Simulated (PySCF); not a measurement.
## Excited-state calculation, with input and output: C₄H₅F₂N

- system: C₄H₅F₂N
- method: TDDFT PBE0/ANO-RCC-VDZP, vertical, gas phase, core orbitals frozen in the response (PySCF 2.14.0)

Some settings of this run were made unusual or wrong on purpose. The geometry comes from this level: GFN2-xTB.

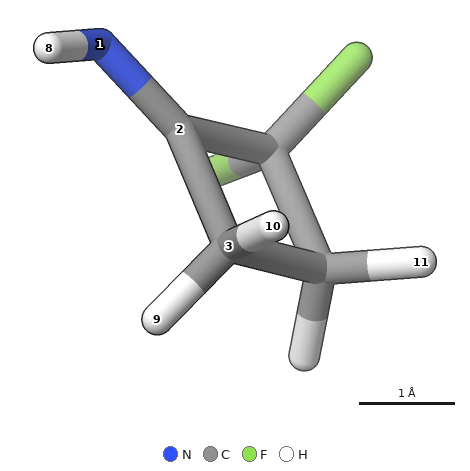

The structure (stick view, seen at a tilt; atoms are numbered from 1 in the order of the input).

### Input
```
{"job": {"kind": "uv", "xc": "PBE0", "basis": "ANO-RCC-VDZP", "nstates": 12, "ntriplets": 0, "tda": false, "scf": {"guess": "random", "max_cycle": 93}}, "charge": 0, "multiplicity": 1}
N      1.567858     1.118455    -0.982656
C      0.685849     0.445295    -0.422889
C      0.422209    -0.992042    -0.014748
C     -0.939685    -0.560885     0.564310
C     -0.657882     0.890986     0.144420
F     -0.597791     1.783737     1.162550
F     -1.530561     1.410852    -0.752979
H      2.396999     0.612622    -1.286932
H      1.134380    -1.376200     0.713898
H      0.370488    -1.681393    -0.856022
H     -1.809341    -0.979366     0.064357
H     -1.041325    -0.672748     1.640663
```

The first line tells a small driver script what to run in PySCF; the rest is the geometry in Å.

Hardware: 1 CPU thread, shared host.

Launch command:
```bash
OMP_NUM_THREADS=1 python <driver script> task.json out
```

### Log
```
start from random orthonormal orbitals
final grid: 105896 points
cycle   1  E = -361.9916812717  dE = -2.321e+02  |g| = 1.058e+01  |ddm| = 4.095e+02
cycle   2  E = -246.7206896852  dE =  1.153e+02  |g| = 1.486e+01  |ddm| = 4.046e+01
cycle   3  E = -396.8661640208  dE = -1.501e+02  |g| = 4.701e+00  |ddm| = 4.044e+01
cycle   4  E = -379.2298604547  dE =  1.764e+01  |g| = 9.322e+00  |ddm| = 1.663e+01
cycle   5  E = -406.3603527124  dE = -2.713e+01  |g| = 3.761e+00  |ddm| = 7.859e+00
cycle   6  E = -408.8762513703  dE = -2.516e+00  |g| = 1.647e+00  |ddm| = 4.534e+00
cycle   7  E = -409.2408551999  dE = -3.646e-01  |g| = 1.128e+00  |ddm| = 1.877e+00
cycle   8  E = -409.4847665933  dE = -2.439e-01  |g| = 3.814e-01  |ddm| = 1.079e+00
cycle   9  E = -409.5015478562  dE = -1.678e-02  |g| = 2.911e-01  |ddm| = 5.328e-01
cycle  10  E = -409.5194247113  dE = -1.788e-02  |g| = 8.825e-02  |ddm| = 3.534e-01
cycle  11  E = -409.5211906775  dE = -1.766e-03  |g| = 1.460e-02  |ddm| = 9.446e-02
cycle  12  E = -409.5212350881  dE = -4.441e-05  |g| = 6.898e-03  |ddm| = 2.139e-02
cycle  13  E = -409.5212456599  dE = -1.057e-05  |g| = 8.197e-04  |ddm| = 6.552e-03
cycle  14  E = -409.5212457706  dE = -1.107e-07  |g| = 3.780e-04  |ddm| = 8.967e-04
cycle  15  E = -409.5212457987  dE = -2.805e-08  |g| = 7.884e-05  |ddm| = 3.889e-04
cycle  16  E = -409.5212458001  dE = -1.362e-09  |g| = 2.589e-05  |ddm| = 9.194e-05
cycle  17  E = -409.5212458002  dE = -1.335e-10  |g| = 5.645e-06  |ddm| = 2.488e-05
converged SCF energy = -409.5212458002

Static polarisability (au): isotropic 48.445, principal 38.555 48.620 58.159

Singlet excitations
state   eV       nm        f      main configurations
  1   4.7283    262.2   0.00188   H->L 0.99
  2   6.7950    182.5   0.00143   H-2->L 0.97
  3   6.9353    178.8   0.03969   H->L+1 0.90, H->L+2 0.10
  4   7.5434    164.4   0.00445   H->L+2 0.83, H->L+1 0.10
  5   7.8388    158.2   0.00022   H-3->L 0.98
  6   7.8413    158.1   0.12706   H-1->L 0.83
  7   8.3891    147.8   0.00442   H->L+3 0.97
  8   8.5651    144.8   0.01615   H-4->L 0.57, H->L+4 0.40
  9   8.5666    144.7   0.00139   H-1->L+1 0.91
 10   8.7688    141.4   0.10326   H->L+4 0.50, H-4->L 0.34
 11   8.8353    140.3   0.00969   H-2->L+1 0.96
 12   8.9952    137.8   0.00012   H-6->L 0.95
```

### What the run reported

- outcome: converged
- total energy: −409.521246 hartree
- HOMO: −7.78 eV
- LUMO: −1.11 eV
- dipole moment: 4.28 D
- mean polarisability: 48.44 a.u.
- lowest excitation: 4.73 eV
- wall time: 58 s
- peak memory: 0.86 GiB

### Diagnosis

Some settings of this run were drawn to be unusual or wrong. It converged; results that depend on the unusual settings are not reference values.
